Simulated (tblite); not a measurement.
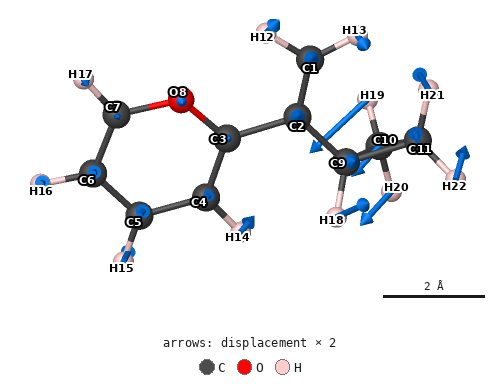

This is a relaxation of C10H11O (charge +1). The starting structure is drawn; blue arrows show the displacements, magnified 2 times. The two geometries are superimposed by the best rigid fit.

A ball-and-stick model, seen at a tilt.

Theory: tblite, GFN2-xTB geometry optimisation, gas phase. 

> Atoms of which element are displaced furthest, and by how much?

Hydrogen: up to 0.80 Å, against 0.43 Å for carbon.

> What happened in the run?

After 143 geometry steps the energy has fallen by 39.8 kJ/mol. The atom that moves furthest after the best rigid fit is H19 (0.80 Å). Largest moves by element: H 0.80 Å, C 0.43 Å, O 0.11 Å. Some distances before and after: C9–H18 1.128 → 1.084 Å, C10–H20 1.110 → 1.079 Å, C1–C2 1.314 → 1.343 Å, C2–C9 1.460 → 1.489 Å. Among the angles between lasting bonds that change: C2–C1–H13 127.8° → 120.8°, C2–C1–H12 115.6° → 122.4°, C9–C10–H20 112.6° → 118.4°. Groups turn about C2–C9 by about 30°. Cost: 0.96 s on 1 thread of Arm Neoverse V2, with other jobs on the host.
